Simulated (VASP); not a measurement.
# Density of states by layer: Ag(111)

A slab of 7 layers with Ag(111) faces, relaxed. A PBE calculation by VASP (a plane-wave cutoff of 320 eV and 12 × 12 × 1 k-points). The map gives each layer's density of states an atom. Energies come in steps of 0.2 eV.

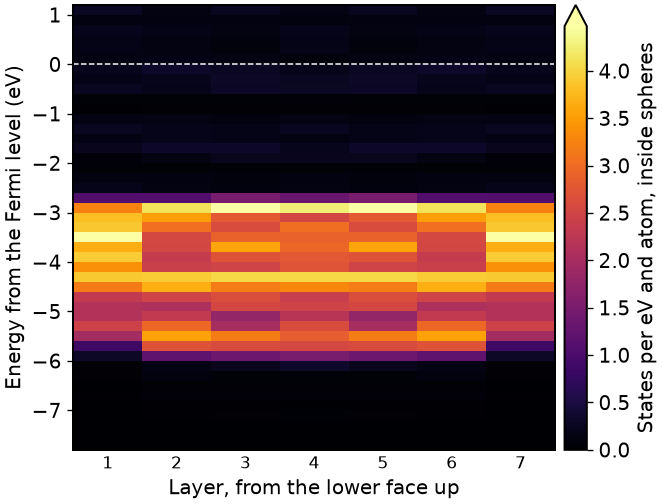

The filled d band is narrower in the outermost layers, with a standard deviation of 0.8 eV against 0.9 eV in the middle. That is what one expects of atoms with fewer neighbours to share electrons with. The centre of the filled d band lies 0.2 eV higher in the outermost layers. The run leaves out spin–orbit coupling, which splits some of these bands by up to a few tenths of an eV.

The run (VASP, SCF, PBE, Ag, 7 atoms, k-mesh 12×12×1, cutoff 320 eV) took 13 s on 4 MPI ranks of Intel Xeon 6975P-C (Granite Rapids), shared host.
